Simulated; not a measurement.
# H_i in BN: formation energy and charge states

An H interstitial, placed in a void with 6 neighbours (H_i) in BN (P6₃mc), in a supercell of 128 atoms, by r²SCAN. Formation energies are given with chemical potentials of the pure elements. Each straight piece belongs to one charge state, whose charge is the slope; dots mark the transition levels.

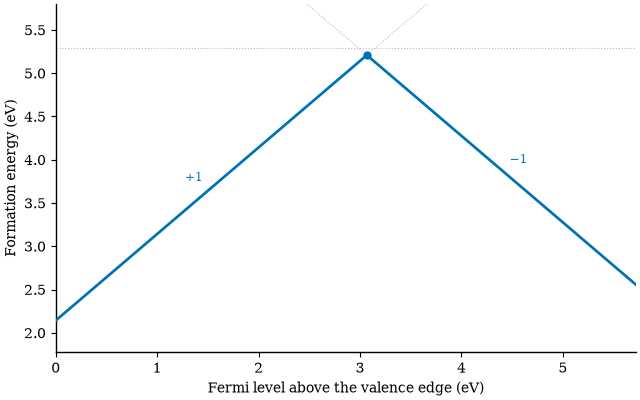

As the Fermi level rises through the gap, the lowest state goes +1 → −1. The transition level is ε(+1/−1) = 3.07 eV, counted from the valence edge. 0 is never the lowest state: the defect goes from +1 straight to −1, which is called negative-U behaviour.

Charge states from +1 to −1 were run. Only this site was run; in some charge states another one may be lower. The corrections for finite cell size reach 0.34 eV. The gap is 5.72 eV in r²SCAN, as a rule still less than the measured one. H is taken from the pure element. If one of its compounds is more stable under these conditions, the defect costs more, by the same amount in every charge state.

Values given without a source come from calculations.

Measured cost of this study's runs, whether or not they are used above:

| run | level | formula | atoms | charge | k-mesh | cutoff | hardware | runs | wall time |
| --- | --- | --- | --- | --- | --- | --- | --- | --- | --- |
| cell relaxation | r2SCAN | BN | 4 | 0 | 12×12×7 | 500 eV | 8 threads of Arm Neoverse V2, shared host | 1 | 4.7 s |
| SCF | r2SCAN | BN | 4 to 128 | 0 | 1×1×1 to 12×12×7 | 500 eV | 8 threads of Arm Neoverse V2, shared host | 3 | 1.1 to 15 s each |
| relaxation of atoms | r2SCAN | BN; B64HN64 | 16 to 129 | -1 to 0 | 1×1×1 to 2×2×2 | 500 eV | 8 threads of Arm Neoverse V2, overloaded host | 3 | 12 s to 5.3 min each |
| relaxation of atoms | r2SCAN | BN; B64HN64 | 128 to 129 | 0 to +1 | 1×1×1 | 500 eV | 8 threads of Arm Neoverse V2, shared host | 2 | 95 s to 6.9 min each |
| relaxation of atoms | r2SCAN, spin-polarised | B64HN64 | 129 | 0 | 1×1×1 | 500 eV | 8 threads of Arm Neoverse V2, shared host | 1 | 5.9 min |
| SCF and bands | r2SCAN | BN | 4 | 0 | 12×12×7 | 500 eV | 8 threads of Arm Neoverse V2, overloaded host | 1 | 11 s |
| SCF, from a saved state | r2SCAN | B64HN64 | 129 | -1 | 2×2×2 | 500 eV | 8 threads of Arm Neoverse V2, overloaded host | 1 | 8.7 min |
| SCF, from a saved state | r2SCAN, spin-polarised | B64HN64 | 129 | 0 | 2×2×2 | 500 eV | 8 threads of Arm Neoverse V2, shared host | 2 | 4.4 to 7 min each |
| SCF and fields at the nuclei, from a saved state | r2SCAN, spin-polarised | B64HN64 | 129 | 0 | 2×2×2 | 500 eV | 8 threads of Arm Neoverse V2, shared host | 1 | 4.9 min |
| SCF, from a saved state | r2SCAN | B64HN64 | 129 | +1 | 2×2×2 | 500 eV | 8 threads of Arm Neoverse V2, shared host | 1 | 2.2 min |
| SCF and bands | r2SCAN | BN | 4 | 0 | 12×12×7 | 500 eV | 8 threads of Arm Neoverse V2, shared host | 1 | 3.2 s |
| place-levels (post-processing) | r2SCAN | B64HN64 | 129 | 0 | – | – | 8 threads of Arm Neoverse V2, shared host | 1 | 0.42 s |

Each time is that of one step. Some steps read the files of earlier runs, which need not all be listed here.
